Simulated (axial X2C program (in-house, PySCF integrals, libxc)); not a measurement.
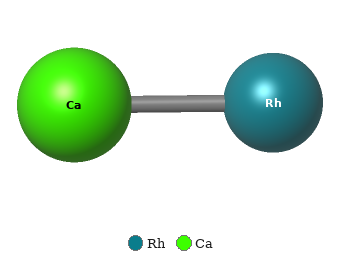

Figure 1. The molecule at the reference distance of 2.356 Å.

**Relativistic diatomic calculation for RhCa**

System: RhCa, single determinant with M_S = 1/2 and |Λ| = 1 (not the lowest found).
Method: PBE0, spin-free X2C-1e, Rh dyall-cv3z, Ca dyall-cv3z (cores contracted) (axial X2C program (in-house, PySCF integrals, libxc)).

## Input file
```
{"zs": [45, 20], "q": 0, "bas": ["dyall-cv3z", "dyall-cv3z"], "levels": ["PBE0", "HF", "r2SCAN"], "cc": true, "r0": 2.96, "thr": -1.0, "nmax": 90, "npts": 10, "nst": 2, "ntry": 6}
```

The line is the task of a batch: nuclear charges, charge, bases, the levels to run, a first guess of the distance and further settings. This report covers PBE0 without spin-orbit coupling. The log is that of the reference distance 2.356 Å, started from orbitals converged before.

The run was one of a batch that the task file lists, launched with:
```bash
python <driver script> task.json out
```

## The program's output
```
spin-free X2C-1e  PBE0
basis functions 255  fitting functions 1013  grid points 5800
iter        total energy     max residual
   1      -5463.673702867     7.95e-06
   2      -5463.673702863     2.23e-05
   3      -5463.673702873     2.33e-06
   4      -5463.673702875     2.06e-06
converged
one-electron -7934.94141458  Coulomb 2445.07029396  exact exchange -43.26380104  xc functional -132.68627266  nuclear repulsion 202.14749144
```

## The points of the curve

| R (Å) | E (hartree) | dipole (D; origin at the first atom, positive when the second is positive) | highest filled (eV) | lowest empty (eV) |
| --- | --- | --- | --- | --- |
| 2.215 | −5463.665871 | 3.35 | −4.38 | −2.78 |
| 2.285 | −5463.670768 | 3.34 | −4.39 | −2.56 |
| 2.356 | −5463.673703 | 3.33 | −4.39 | −2.36 |
| 2.438 | −5463.675198 | 3.29 | −4.38 | −2.16 |
| 2.521 | −5463.675114 | 3.25 | −4.37 | −2.00 |

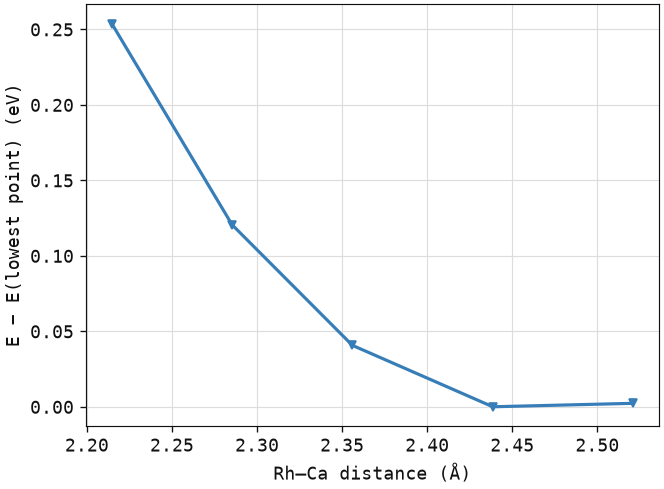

Figure 2. Energy at 5 bond lengths, for one set of occupations held fixed; the line joins the points. The lowest point is at 2.44 Å; the points are too few or too rough near it for spectroscopic constants. The lowest point lies 1.45 eV below Rh + Ca.

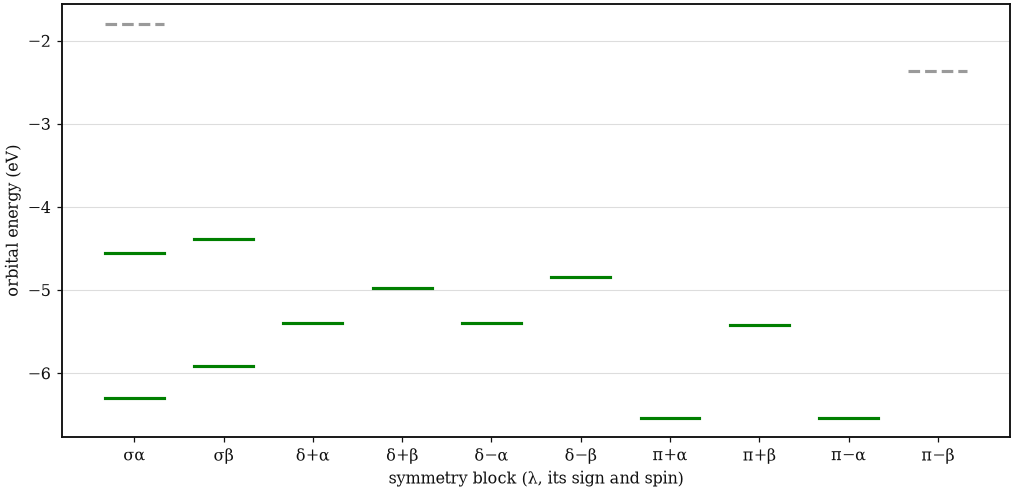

Figure 3. Orbital energies near the frontier at 2.36 Å, filled (solid) and empty (dashed); a label such as π−α means λ = −1 and α spin. The highest filled orbital (σβ; 56 % Ca s, 36 % Rh s) lies at −4.39 eV, the lowest empty one (π−β; 76 % Rh d, 17 % Ca d) at −2.36 eV.

## Summary

| quantity | value |
| --- | --- |
| outcome | converged |
| largest ⟨S²⟩ along the curve | 0.80 |
| hardware | 1 CPU thread, shared host |
| wall time | 4.8 s |

## Notes

Caveats: 5 of the 10 points asked for were kept.
